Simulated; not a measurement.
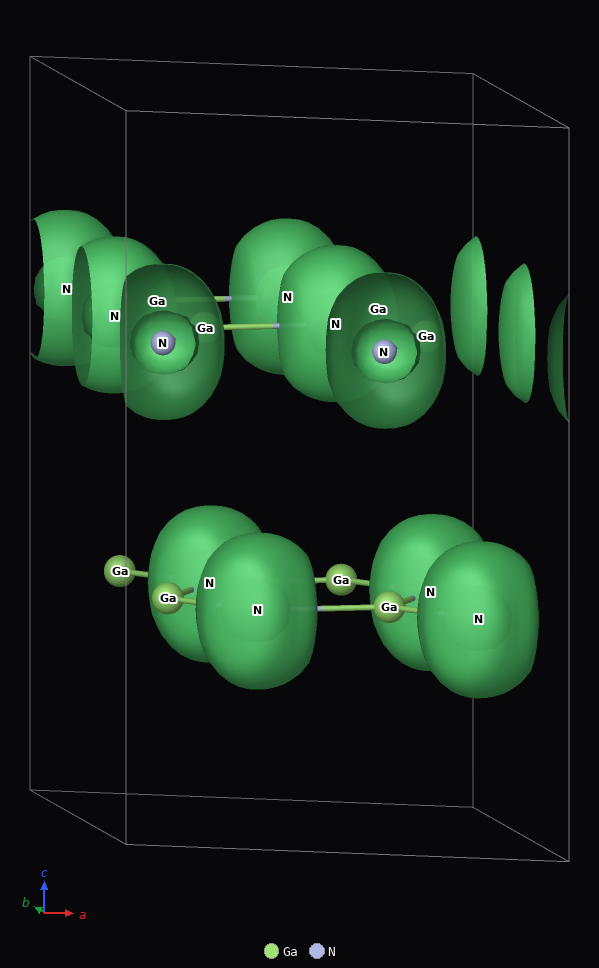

Figure 1: GaN (slab). Isosurface of the ELF at 0.7 (green), seen slightly off an axis. Core shells and regions of very low density are left out. Sticks mark near contacts.

A point of a scan over the structure, not its minimum; PAW files of the earlier set (soft_1).

Computed with an electronic-structure code, DFT PBE+D3(BJ), scalar-relativistic, plane waves, PAW.

Core electrons are frozen (PAW), and the valence fields are smoothed inside the atomic spheres.

Input file:

```
crystal:
  lattice:
    - [3.2065727982, 0.0, 0.0]
    - [-1.6032863991, 2.7769735023, 0.0]
    - [0.0, 0.0, 17.5]
  atoms:
    - { symbol: Ga, position: [0.3333333333, 0.6666666667, 0.2571428571] }
    - { symbol: "N", position: [0.6666666667, 0.3333333333, 0.2571428571] }
    - { symbol: Ga, position: [0.5, 0.6666666667, 0.4725714286] }
    - { symbol: "N", position: [0.1666666667, 1.0, 0.4725714286] }
basis:
  ecutwfc: 420
kpoints:
  mp_grid: { grid: [9, 9, 1] }
hamiltonian:
  xc: pbe
  pseudopotentials: { kind: paw, paw: { folder: soft_1 } }
  dispersion: d3bj
scf:
  occupations: { method: gaussian, width: 0.05 }
output:
  forces: true
  eigenvalues: true
  write_density: true
  write_potential: true
  elf: true
  volumetric_format: npy
efield:
  axis: 3
  dipole_correction: true
  ramp_width: 0.04
```

Run with:

```sh
dft run input.yaml --threads 1 --pin off --max-ram 3072MiB --backend cpu --events-out ev --progress --plain --runs-dir out
```

**Identify the bonds, lone pairs and shells in this picture.**

The surface consists of two regions wrapped around N (the valence shell of each), counted in one cell of 4 atoms. Counts are for one cell; the picture repeats the cell along the surface. Profiles from the grid: Ga–N (1.85 Å): the ELF peaks at about 0.85 in the valence shell of N, 0.6 Å from its nucleus, and is about 0.50 at the midpoint.

Run time: the PBE+D3(BJ) single point behind this (4 atoms in its input) needed 16 s on one thread of Arm Neoverse V2, with a peak memory of 0.4 GiB. The host was shared, and the program was a development build.
